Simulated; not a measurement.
# HoAs3Pd: one candidate of a structure search, part 2 of 3

Where does this trial cell of HoAs3Pd go when cell and atoms are let free?

DFT PBE, scalar-relativistic, plane waves, PAW; 4f electrons in the core of a trivalent norm-conserving potential.

## Step 3: A loose first relaxation

The input, input.yaml:

```yaml
crystal:
  lattice:
    - [5.15737261, 0.0, 0.0]
    - [0.0, 5.15737261, 0.0]
    - [0.0, 0.0, 5.15737261]
  atoms:
    - { symbol: Ho, position: [0.0, 0.0, 0.0] }
    - { symbol: As, position: [0.0, 0.5, 0.5] }
    - { symbol: As, position: [0.5, 0.0, 0.5] }
    - { symbol: As, position: [0.5, 0.5, 0.0] }
    - { symbol: Pd, position: [0.5, 0.5, 0.5] }
basis:
  ecutwfc: 690
kpoints:
  mp_grid: { grid: [4, 4, 4] }
hamiltonian:
  xc: pbe
  pseudopotentials:
    kind: paw
    paw: { Ho: "pseudopotentials/pbe/nc/lanthanide_3plus/Ho.nc.paw" }
scf:
  occupations: { method: gaussian, width: 0.1 }
  lower_state_search: "off"
output:
  forces: true
  stress: true
  eigenvalues: true
relax:
  adjacent_minimum: "off"
  f_tol: 0.04
  max_steps: 70
  cell: { stress_tol: 0.4 }
```

Launch:

```sh
$ dft run input.yaml --threads 1 --pin off --max-ram 2560MiB --backend cpu --events-out ev --progress --plain --runs-dir out
```

What it wrote:

```text
Warning: RAYON_NUM_THREADS=1 ignored (pool sized by the plan → 1); use --threads N
Ho: read from a norm-conserving record beside PAW files; such a site has no one-centre terms, and under a hybrid no exact exchange with its core (scaled_semilocal), whatever hamiltonian.pseudopotentials.frozen_core_exchange says
Engine: dft, x86_64-unknown-linux-gnu
Pseudopotentials: kind: paw
Pseudopotential: Ho, nc, valence charge 11, recommended cutoff 680.284656 eV (normal), <dir>
Pseudopotential: As, paw, valence charge 15, recommended cutoff 420 eV (normal), As.paw
Pseudopotential: Pd, paw, valence charge 18, recommended cutoff 420 eV (normal), Pd.paw
Functional definition: PBE
  parameter kappa = 0.804
  parameter beta = 0.06672455060314922
  exchange = pbe_x(kappa = kappa, mu = beta*pi^2/3)
  correlation = pbe_c(beta = beta)
Crystal: 5 atoms, lattice volume = 137.178 Å³
Basis set: ecut = 690 eV, 5695 PW (Γ), exchange–correlation on 90×90×90 points (8 copies of the dense FFT grid, shifted against one another)
Bands: 45, of which v1, the nominal top of the filled ones, is band 37 counted from 1 (36 counted from 0)
Symmetry: 48 space group operations
Space group: Pm-3m (ITA 221), of the structure as read, at distance tolerance 5.2e-5 Å
k-points: 10 of 64
Non-local potential: Ho, projectors of the file, l = 0: 2, l = 1: 2, l = 2: 2, l = 3: 1
Non-local potential: As, projectors of the file, l = 0: 2, l = 1: 2, l = 2: 3, l = 3: 1
Non-local potential: Pd, projectors of the file, l = 0: 2, l = 1: 2, l = 2: 2, l = 3: 1
PAW form: soft (Blöchl's): semilocal exchange-correlation on the pseudo side does not see the compensation charge
PAW one-centre angular grid: As, 590 points (default); XC on 64 Gauss nodes
PAW one-centre angular grid: Pd, 590 points (default); XC on 64 Gauss nodes
Initial density: superposition of atomic densities (chi_scale 0.1, normalization cell, long waves kept (reshape's long-wave potential 0.00 eV rms))
Initial wavefunctions: pseudopotential atomic-orbital guess
Functional: x = pbe(κ = 0.804, μ = 0.2195149727645171), c = pbe(β = 0.06672455060314922)
SCF iter   1: F=—  HF=-22753.967885 eV  |F-HF|=—  |Δ(HF+E_count)|=         —  Δρ=2.88e-1  dr2=2.70e2  ethr=3.10e-3  ⟨swp⟩=6.5  Hψ=1534  notcnv=0
preconditioner: auto → Kerker (q_TF=auto, 2.462 Å⁻¹)  [metal: Δε(μ)=0.032 eV  Ē_g=5.345 eV  σ=0.100 eV  W_gap=0.18  n_scr=32 (ndim 8)  ℏωp=16.8 eV  f_vac=0.000  D(μ)=9.44/eV (n_scr^D=92)]
SCF iter   2: F=—  HF=-22743.925547 eV  |F-HF|=—  |Δ(HF+E_count)|=    1.00e1  Δρ=8.87e-2  dr2=2.16e1  ethr=3.10e-3  ⟨swp⟩=3.8  Hψ=1033  notcnv=0  defer=10
SCF iter   3: F=—  HF=-22742.694469 eV  |F-HF|=—  |Δ(HF+E_count)|=    1.23e0  Δρ=3.54e-2  dr2=4.06e0  ethr=3.10e-3  ⟨swp⟩=3.0  Hψ=668  notcnv=0  defer=16
SCF iter   4: F=—  HF=-22742.307205 eV  |F-HF|=—  |Δ(HF+E_count)|=   3.87e-1  Δρ=1.77e-2  dr2=1.16e0  ethr=3.10e-3  ⟨swp⟩=3.0  Hψ=649  notcnv=0  defer=16
SCF iter   5: F=—  HF=-22742.181953 eV  |F-HF|=—  |Δ(HF+E_count)|=   1.25e-1  Δρ=6.66e-3  dr2=2.09e-1  ethr=1.57e-3  ⟨swp⟩=2.7  Hψ=670  notcnv=0  defer=18
SCF iter   6: F=—  HF=-22742.157980 eV  |F-HF|=—  |Δ(HF+E_count)|=   2.40e-2  Δρ=3.40e-3  dr2=5.68e-2  ethr=2.83e-4  ⟨swp⟩=1.9  Hψ=597  notcnv=0  defer=17
SCF iter   7: F=—  HF=-22742.148549 eV  |F-HF|=—  |Δ(HF+E_count)|=   9.43e-3  Δρ=1.01e-3  dr2=4.73e-3  ethr=7.68e-5  ⟨swp⟩=2.1  Hψ=707  notcnv=0  defer=17
SCF iter   8: F=—  HF=-22742.147875 eV  |F-HF|=—  |Δ(HF+E_count)|=   6.74e-4  Δρ=3.67e-4  dr2=5.35e-4  ethr=6.39e-6  ⟨swp⟩=2.0  Hψ=596  notcnv=0  defer=17
SCF iter   9: F=—  HF=-22742.147822 eV  |F-HF|=—  |Δ(HF+E_count)|=   5.31e-5  Δρ=1.78e-4  dr2=9.69e-5  ethr=7.23e-7  ⟨swp⟩=2.1  Hψ=598  notcnv=0  defer=17
SCF iter  10: F=—  HF=-22742.147764 eV  |F-HF|=—  |Δ(HF+E_count)|=   5.82e-5  Δρ=4.47e-5  dr2=6.26e-6  ethr=1.31e-7  ⟨swp⟩=1.9  Hψ=605  notcnv=0  defer=17
SCF iter  11: F=—  HF=-22742.147763 eV  |F-HF|=—  |Δ(HF+E_count)|=   6.19e-7  Δρ=6.68e-6  dr2=1.15e-7  ethr=8.47e-9  ⟨swp⟩=2.0  Hψ=641  notcnv=0  defer=17
SCF iter  12: F=-22742.147763 eV  HF=-22742.147763 eV  |F-HF|=1.13e-10  |Δ(HF+E_count)|=   1.63e-8  Δρ=1.23e-6  dr2=2.88e-9  ethr=1.35e-10  ⟨swp⟩=11.2  Hψ=2148  notcnv=0
SCF 1 converged in 12 iterations: F = -22742.147763 eV  dr2 = 2.88e-9
relax step   1: F+E_penalty+E_count = -22742.14776310 eV  Δ(F+E_penalty+E_count) = +0.000e0 eV  max|allowed force component| = 4.397e-29 eV/Å  Δτ_max = 0.0000 Å  P = -9.313 GPa  Ω = 137.178 Å³  (12 SCF iters, dr2 threshold 1.00e-7 eV, accepted)
Crystal: 5 atoms, lattice volume = 118.078 Å³
Basis set: ecut = 690 eV, 4945 PW (Γ), exchange–correlation on 90×90×90 points (8 copies of the dense FFT grid, shifted against one another)
Initial density: handed on by an earlier stage of this run
Initial wavefunctions: those handed on with the density
iter 1 solved again at ethr=1.64e-3 eV; its pass at ethr=3.10e-3 eV (dr2=1.22e0 eV) is discarded
SCF iter   1: F=—  HF=-22743.057485 eV  |F-HF|=—  |Δ(HF+E_count)|=         —  Δρ=2.04e-2  dr2=1.22e0  ethr=1.64e-3  ⟨swp⟩=1.3  Hψ=2551  notcnv=0
preconditioner: auto → Resta (q_TF=auto, 2.524 Å⁻¹)  ε∞=8.8  [insulator: Δε(μ)=0.196 eV  Ē_g=6.493 eV  σ=0.100 eV  W_gap=0.65  n_scr=26 (ndim 8)  ℏωp=18.1 eV  f_vac=0.000  D(μ)=3.79/eV (n_scr^D=26)  ε∞_Penn≈8.8]
SCF iter   2: F=—  HF=-22742.905475 eV  |F-HF|=—  |Δ(HF+E_count)|=   1.52e-1  Δρ=7.88e-3  dr2=2.19e-1  ethr=1.64e-3  ⟨swp⟩=2.4  Hψ=590  notcnv=0
preconditioner: auto → Kerker (q_TF=auto, 2.524 Å⁻¹)  [metal: Δε(μ)=0.089 eV  Ē_g=6.680 eV  σ=0.100 eV  W_gap=0.42  n_scr=26 (ndim 8)  ℏωp=18.1 eV  f_vac=0.000  D(μ)=4.07/eV (n_scr^D=26)]
SCF iter   3: F=—  HF=-22742.868185 eV  |F-HF|=—  |Δ(HF+E_count)|=   3.73e-2  Δρ=2.25e-3  dr2=1.66e-2  ethr=2.96e-4  ⟨swp⟩=2.0  Hψ=682  notcnv=0  defer=5
SCF iter   4: F=—  HF=-22742.864093 eV  |F-HF|=—  |Δ(HF+E_count)|=   4.09e-3  Δρ=5.06e-4  dr2=5.08e-4  ethr=2.24e-5  ⟨swp⟩=2.1  Hψ=754  notcnv=0  defer=5
SCF iter   5: F=—  HF=-22742.863972 eV  |F-HF|=—  |Δ(HF+E_count)|=   1.22e-4  Δρ=1.75e-4  dr2=4.92e-5  ethr=6.86e-7  ⟨swp⟩=2.5  Hψ=772  notcnv=0  defer=5
SCF iter   6: F=—  HF=-22742.863888 eV  |F-HF|=—  |Δ(HF+E_count)|=   8.32e-5  Δρ=8.98e-5  dr2=1.17e-5  ethr=6.65e-8  ⟨swp⟩=2.9  Hψ=849  notcnv=0  defer=7
SCF iter   7: F=—  HF=-22742.863889 eV  |F-HF|=—  |Δ(HF+E_count)|=   5.01e-7  Δρ=2.52e-5  dr2=1.27e-6  ethr=1.58e-8  ⟨swp⟩=2.6  Hψ=830  notcnv=0  defer=7
SCF iter   8: F=-22742.863889 eV  HF=-22742.863889 eV  |F-HF|=1.13e-8  |Δ(HF+E_count)|=  5.53e-10  Δρ=5.95e-6  dr2=4.17e-8  ethr=6.76e-10  ⟨swp⟩=9.7  Hψ=2008  notcnv=0
SCF 2 converged in 8 iterations: F = -22742.863889 eV  dr2 = 4.17e-8
relax step   2: F+E_penalty+E_count = -22742.86388892 eV  Δ(F+E_penalty+E_count) = -7.161e-1 eV  max|allowed force component| = 4.983e-30 eV/Å  Δτ_max = 0.0000 Å  P = -1.487 GPa  Ω = 118.078 Å³  energy of the carried Pulay correction = +3.878e-4 eV  (8 SCF iters, dr2 threshold 5.00e-7 eV, accepted)
Crystal: 5 atoms, lattice volume = 115.040 Å³
Basis set: ecut = 690 eV, 4729 PW (Γ), exchange–correlation on 90×90×90 points (8 copies of the dense FFT grid, shifted against one another)
iter 1 solved again at ethr=4.91e-5 eV; its pass at ethr=3.10e-3 eV (dr2=3.64e-2 eV) is discarded
SCF iter   1: F=—  HF=-22742.879427 eV  |F-HF|=—  |Δ(HF+E_count)|=         —  Δρ=3.51e-3  dr2=3.64e-2  ethr=4.91e-5  ⟨swp⟩=1.4  Hψ=2333  notcnv=0
preconditioner: auto → Resta (q_TF=auto, 2.535 Å⁻¹)  ε∞=8.0  [insulator: Δε(μ)=0.126 eV  Ē_g=6.913 eV  σ=0.100 eV  W_gap=0.56  n_scr=26 (ndim 8)  ℏωp=18.3 eV  f_vac=0.000  D(μ)=3.68/eV (n_scr^D=26)  ε∞_Penn≈8.0]
SCF iter   2: F=—  HF=-22742.874460 eV  |F-HF|=—  |Δ(HF+E_count)|=   4.97e-3  Δρ=1.36e-3  dr2=6.67e-3  ethr=4.91e-5  ⟨swp⟩=1.8  Hψ=488  notcnv=0
preconditioner: auto → Kerker (q_TF=auto, 2.535 Å⁻¹)  [metal: Δε(μ)=0.113 eV  Ē_g=6.948 eV  σ=0.100 eV  W_gap=0.47  n_scr=26 (ndim 8)  ℏωp=18.3 eV  f_vac=0.000  D(μ)=3.57/eV (n_scr^D=26)]
SCF iter   3: F=—  HF=-22742.873239 eV  |F-HF|=—  |Δ(HF+E_count)|=   1.22e-3  Δρ=3.93e-4  dr2=4.86e-4  ethr=9.01e-6  ⟨swp⟩=2.0  Hψ=551  notcnv=0
SCF iter   4: F=—  HF=-22742.873078 eV  |F-HF|=—  |Δ(HF+E_count)|=   1.61e-4  Δρ=9.00e-5  dr2=1.53e-5  ethr=6.56e-7  ⟨swp⟩=2.1  Hψ=687  notcnv=0
SCF iter   5: F=—  HF=-22742.873075 eV  |F-HF|=—  |Δ(HF+E_count)|=   3.42e-6  Δρ=2.35e-5  dr2=1.07e-6  ethr=2.07e-8  ⟨swp⟩=2.0  Hψ=779  notcnv=0
SCF iter   6: F=-22742.873073 eV  HF=-22742.873074 eV  |F-HF|=8.23e-8  |Δ(HF+E_count)|=   9.34e-7  Δρ=1.47e-5  dr2=3.20e-7  ethr=6.76e-10  ⟨swp⟩=6.9  Hψ=1899  notcnv=0
SCF 3 converged in 6 iterations: F = -22742.873073 eV  dr2 = 3.20e-7
relax step   3: F+E_penalty+E_count = -22742.87307350 eV  Δ(F+E_penalty+E_count) = -9.185e-3 eV  max|allowed force component| = 9.519e-30 eV/Å  Δτ_max = 0.0000 Å  P = +0.575 GPa  Ω = 115.040 Å³  energy of the carried Pulay correction = +4.549e-4 eV  (6 SCF iters, dr2 threshold 5.00e-7 eV, accepted)
Crystal: 5 atoms, lattice volume = 115.871 Å³
Basis set: ecut = 690 eV, 4801 PW (Γ), exchange–correlation on 90×90×90 points (8 copies of the dense FFT grid, shifted against one another)
iter 1 solved again at ethr=3.05e-6 eV; its pass at ethr=3.10e-3 eV (dr2=2.25e-3 eV) is discarded
SCF iter   1: F=—  HF=-22742.875006 eV  |F-HF|=—  |Δ(HF+E_count)|=         —  Δρ=9.56e-4  dr2=2.73e-3  ethr=3.05e-6  ⟨swp⟩=2.0  Hψ=1918  notcnv=0
preconditioner: auto → Kerker (q_TF=auto, 2.532 Å⁻¹)  [metal: Δε(μ)=0.069 eV  Ē_g=6.950 eV  σ=0.100 eV  W_gap=0.36  n_scr=26 (ndim 8)  ℏωp=18.3 eV  f_vac=0.000  D(μ)=3.34/eV (n_scr^D=26)]
SCF iter   2: F=—  HF=-22742.874617 eV  |F-HF|=—  |Δ(HF+E_count)|=   3.90e-4  Δρ=4.46e-4  dr2=3.02e-4  ethr=3.05e-6  ⟨swp⟩=2.0  Hψ=545  notcnv=0
SCF iter   3: F=—  HF=-22742.874525 eV  |F-HF|=—  |Δ(HF+E_count)|=   9.20e-5  Δρ=1.93e-4  dr2=1.42e-4  ethr=4.08e-7  ⟨swp⟩=2.2  Hψ=582  notcnv=0
SCF iter   4: F=—  HF=-22742.874488 eV  |F-HF|=—  |Δ(HF+E_count)|=   3.62e-5  Δρ=4.26e-5  dr2=2.42e-6  ethr=1.92e-7  ⟨swp⟩=2.0  Hψ=656  notcnv=0
SCF iter   5: F=-22742.874488 eV  HF=-22742.874488 eV  |F-HF|=3.49e-7  |Δ(HF+E_count)|=   4.22e-7  Δρ=1.53e-5  dr2=3.35e-7  ethr=6.76e-10  ⟨swp⟩=7.0  Hψ=2018  notcnv=0
SCF 4 converged in 5 iterations: F = -22742.874488 eV  dr2 = 3.35e-7
relax step   4: F+E_penalty+E_count = -22742.87448755 eV  Δ(F+E_penalty+E_count) = -1.414e-3 eV  max|allowed force component| = 4.996e-30 eV/Å  Δτ_max = 0.0000 Å  P = -0.019 GPa  Ω = 115.871 Å³  energy of the carried Pulay correction = +4.364e-4 eV  (5 SCF iters, dr2 threshold 5.00e-7 eV, accepted)
Initial wavefunctions: pseudopotential atomic-orbital guess (no wavefunctions were taken with the density)
iter 1 solved again at ethr=2.67e-8 eV; its pass at ethr=3.10e-3 eV (dr2=1.97e-5 eV) is discarded
SCF iter   1: F=—  HF=-22742.874177 eV  |F-HF|=—  |Δ(HF+E_count)|=         —  Δρ=3.62e-5  dr2=3.88e-7  ethr=2.67e-8  ⟨swp⟩=4.5  Hψ=3149  notcnv=0
preconditioner: auto → Kerker (q_TF=auto, 2.532 Å⁻¹)  [metal: Δε(μ)=0.057 eV  Ē_g=6.932 eV  σ=0.100 eV  W_gap=0.30  n_scr=26 (ndim 8)  ℏωp=18.3 eV  f_vac=0.000  D(μ)=3.44/eV (n_scr^D=26)]
SCF iter   2: F=—  HF=-22742.874143 eV  |F-HF|=—  |Δ(HF+E_count)|=   3.38e-5  Δρ=1.99e-5  dr2=1.82e-7  ethr=5.25e-10  ⟨swp⟩=2.5  Hψ=787  notcnv=0
SCF iter   3: F=—  HF=-22742.874143 eV  |F-HF|=—  |Δ(HF+E_count)|=   3.27e-7  Δρ=8.71e-6  dr2=8.13e-8  ethr=2.47e-10  ⟨swp⟩=2.1  Hψ=646  notcnv=0
SCF iter   4: F=—  HF=-22742.874143 eV  |F-HF|=—  |Δ(HF+E_count)|=   3.93e-8  Δρ=3.53e-6  dr2=1.01e-8  ethr=1.10e-10  ⟨swp⟩=2.0  Hψ=652  notcnv=0
SCF iter   5: F=—  HF=-22742.874143 eV  |F-HF|=—  |Δ(HF+E_count)|=   2.39e-9  Δρ=1.72e-6  dr2=3.66e-9  ethr=4.32e-12  ⟨swp⟩=6.0  Hψ=1721  notcnv=0
SCF iter   6: F=-22742.874143 eV  HF=-22742.874143 eV  |F-HF|=0.00e0  |Δ(HF+E_count)|=   1.46e-9  Δρ=4.44e-7  dr2=2.49e-10  ethr=4.32e-12  ⟨swp⟩=4.0  Hψ=1348  notcnv=0
SCF 5 converged in 6 iterations: F = -22742.874143 eV  dr2 = 2.49e-10
relax step   5: F+E_penalty+E_count = -22742.87414314 eV  Δ(F+E_penalty+E_count) = +3.444e-4 eV  max|allowed force component| = 3.366e-30 eV/Å  Δτ_max = 0.0000 Å  P = -0.020 GPa  Ω = 115.871 Å³  stress off target by 1.97e-2 GPa  SCF on the basis re-selected at this cell (its energy is not comparable with the rows above)  (6 SCF iters)
basis re-selected at this cell: Δ(F+E_penalty+E_count) = +3.444e-4 eV, ΔP = -0.001 GPa vs the last step (what re-selecting the basis moved, of the pressure what is left beyond the Pulay correction that the steps carried, after the strain that the cell walked since its last selection, with what the two solves' SCF thresholds leave and, on support functions, any second-order correction that the steps lacked; it is no measure of the basis error at this ecutwfc). This SCF's stress stands 1.97e-2 GPa from its target on what of the cell is left free (relax.cell.stress_tol is 4.00e-1 GPa) and its largest allowed force component is 3.37e-30 eV/Å (relax.f_tol is 4.00e-2 eV/Å): within both
SCF converged after 6 iterations
Free energy (F): -22742.874143 eV
Harris-Foulkes:  -22742.874143 eV  (|F-HF|=0.00e0)
Internal energy: -22742.856919 eV  (E = F + TS)
E sigma→0 (E₀):  -22742.865531 eV
Entropy (-TS):   -0.017224 eV (-3.445 meV/atom)
Fermi energy:    10.968271 eV
--- Per-component energies (eV) ---
  E_band       = -1108.154491
  E_kinetic    = 1114.080052
  E_local      = -9261.956540  (includes V_loc(G=0)·N_el)
  E_nonlocal   = -1780.800952
  E_hartree    = 4552.534912
  E_xc         = -706.752693
  E_vxc        = -651.719289  (∫ρ·V_xc dr)
  E_paw        = -9255.365701  (= ΣΔE_a)
  E_vpaw       = 367.173688  (= ΣTr[D̂ρ^β])
  E_aug_tail   = 0.000009  (compensation charges beyond the density's cutoff)
  E_ewald      = -7404.596007
  E_smearing   = -0.017224  (= −TS)
  E_closure    = 0.000000  (closes the sum)
  Σ components = -22742.874143   (vs F -22742.874143, Δ=0.00e0)
--- Forces (eV/Å), atoms counted from 1 ---
  atom   1  Ho    -0.00000000    -0.00000000     0.00000000
  atom   2  As     0.00000000     0.00000000    -0.00000000
  atom   3  As     0.00000000    -0.00000000     0.00000000
  atom   4  As    -0.00000000     0.00000000    -0.00000000
  atom   5  Pd     0.00000000     0.00000000    -0.00000000
  max |Σ_I F_I| component: 2.89e-30 eV/Å
--- Stress (GPa, compression-positive) ---
       -0.019696      -0.000000       0.000000
       -0.000000      -0.019696       0.000000
        0.000000       0.000000      -0.019696
  P = ⅓ Tr σ = -0.0197 GPa (-0.197 kbar)
--- Band table (eV; the first three rows and the last of 10) ---
  k-point 0: bands = ["-73.9584", "-39.7422", "-39.7422", "-39.7422", "-39.5105", "-24.5930", "-24.5897", "-24.5897", "-24.5639", "-24.5639", "-24.5639", "-24.5516", "-24.5516", "-24.5516", "-24.5234", "-24.5234", "-24.5234", "-24.5211", "-24.5211", "-24.5154", "-14.1733", "-14.1733", "-14.1733", "-1.4516", "0.8255", "0.8255", "7.1958", "7.1958", "7.1958", "7.4453", "7.4453", "7.4453", "8.8144", "8.8144", "10.8302", "10.8302", "10.8302", "11.3892", "12.1049", "12.1049", "12.1049", "12.2896", "12.2896", "12.7699", "12.7699"]
  k-point 1: bands = ["-73.9584", "-39.7432", "-39.7422", "-39.7422", "-39.5105", "-24.5922", "-24.5896", "-24.5872", "-24.5639", "-24.5620", "-24.5620", "-24.5533", "-24.5533", "-24.5516", "-24.5234", "-24.5234", "-24.5234", "-24.5211", "-24.5204", "-24.5161", "-14.1786", "-14.1727", "-14.1727", "-1.1628", "0.6639", "0.8656", "6.1302", "6.9668", "6.9668", "7.4609", "7.5751", "7.5751", "8.8291", "8.9204", "9.6898", "10.6924", "10.6924", "11.4280", "11.7960", "11.7960", "12.7599", "12.7638", "12.9957", "13.8679", "13.8679"]
  k-point 2: bands = ["-73.9584", "-39.7442", "-39.7423", "-39.7423", "-39.5104", "-24.5919", "-24.5896", "-24.5842", "-24.5639", "-24.5578", "-24.5578", "-24.5573", "-24.5573", "-24.5516", "-24.5234", "-24.5234", "-24.5234", "-24.5211", "-24.5192", "-24.5172", "-14.1839", "-14.1720", "-14.1720", "-0.7242", "0.3271", "0.9070", "5.5774", "6.8391", "6.8391", "7.4766", "7.5760", "7.5760", "8.4105", "8.9529", "8.9645", "10.9640", "10.9640", "11.2644", "11.2644", "11.5735", "12.7496", "13.2269", "15.0047", "15.1999", "15.1999"]
  k-point 9: bands = ["-73.9583", "-39.7442", "-39.7442", "-39.7442", "-39.5102", "-24.5842", "-24.5842", "-24.5842", "-24.5582", "-24.5582", "-24.5582", "-24.5568", "-24.5568", "-24.5568", "-24.5255", "-24.5224", "-24.5224", "-24.5187", "-24.5187", "-24.5187", "-14.1807", "-14.1807", "-14.1807", "0.6174", "0.6174", "0.6174", "4.8060", "5.7481", "5.7481", "5.8756", "5.8756", "5.8756", "9.6463", "9.6463", "9.6463", "11.3668", "12.9567", "12.9567", "12.9567", "13.3162", "13.3162", "13.3162", "13.5838", "13.5838", "16.3148"]
--- Relaxed structure (4 steps of the walk, 4 accepted, 1 SCFs on fresh bases) ---
  F+E_penalty+E_count = -22742.87414314 eV   max|allowed force component| = 3.366e-30 eV/Å   (the final SCF, on the basis selected at the relaxed cell)
  cell:  # Å, volume = 115.8712 Å³
    - [4.875193067697274, 2.792598419361492e-33, 2.567906592516314e-34]
    - [2.8567960841744e-33, 4.875193067697274, 0.0]
    - [1.9259299443872354e-34, 0.0, 4.875193067697274]
  atoms:
    - { symbol: Ho, position: [-4.5683228201605625e-34, 1.4937295324775542e-35, 1.9916393766372784e-35] }
    - { symbol: As, position: [-2.343288204074686e-34, 0.5, 0.5] }
    - { symbol: As, position: [0.5, -3.958383261066055e-34, 0.5] }
    - { symbol: As, position: [0.5, 0.5, -5.775754192247396e-34] }
    - { symbol: Pd, position: [0.5, 0.5, 0.5] }
```

Wall time 44 s (1 thread of Intel Xeon at 2.70GHz, shared host); peak memory 0.52 GiB.

Relaxation path:

| step | E - E(step 1) (eV/cell) | largest force component (eV/Å) | pressure (GPa) | volume (Å³) |
| --- | --- | --- | --- | --- |
| 1 | 0.0000 | 0.0000 | -9.31 | 137.18 |
| 2 | -0.7161 | 0.0000 | -1.49 | 118.08 |
| 3 | -0.7253 | 0.0000 | 0.57 | 115.04 |
| 4 | -0.7267 | 0.0000 | -0.02 | 115.87 |
| 5 | -0.7264 | 0.0000 | -0.02 | 115.87 |

Step 1 is the start. Step 5 repeats the geometry before it on a plane-wave basis chosen anew for that cell, so its energy need not be comparable with the rows above.

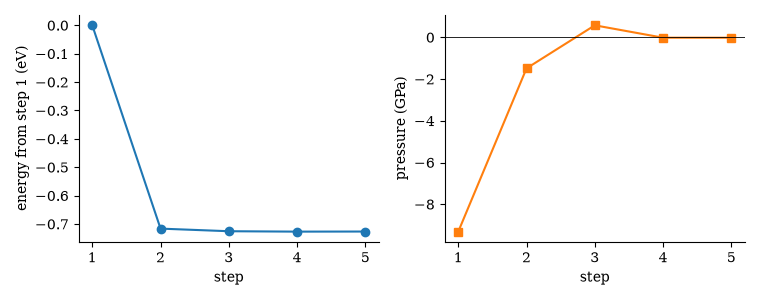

Energy and pressure along the relaxation.

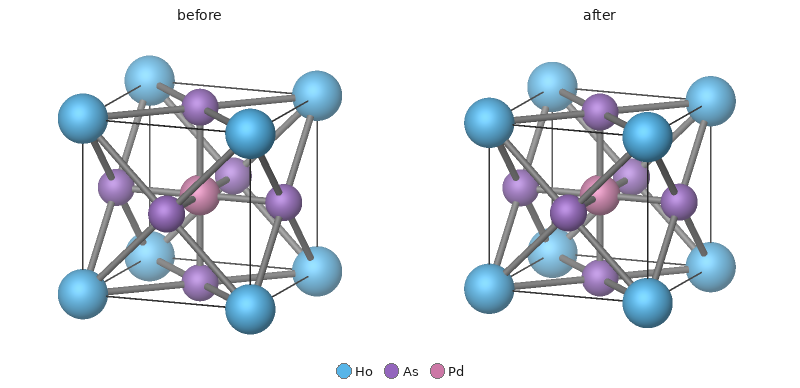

The structure before (left) and after (right) the relaxation, drawn at the same scale.

|  | before | after | change |
| --- | --- | --- | --- |
| a (Å) | 5.157 | 4.875 | -5.5 % |
| b (Å) | 5.157 | 4.875 | -5.5 % |
| c (Å) | 5.157 | 4.875 | -5.5 % |
| volume (Å³/atom) | 27.44 | 23.17 | -15.5 % |
| shortest distance (Å) | 2.579 | 2.438 | -5.5 % |
| space group (0.01 Å) | Pm-3m | Pm-3m | same |

The run keeps the 48 symmetry operations of the start, so it could not have lowered the symmetry.

[end of part 2 of 3]
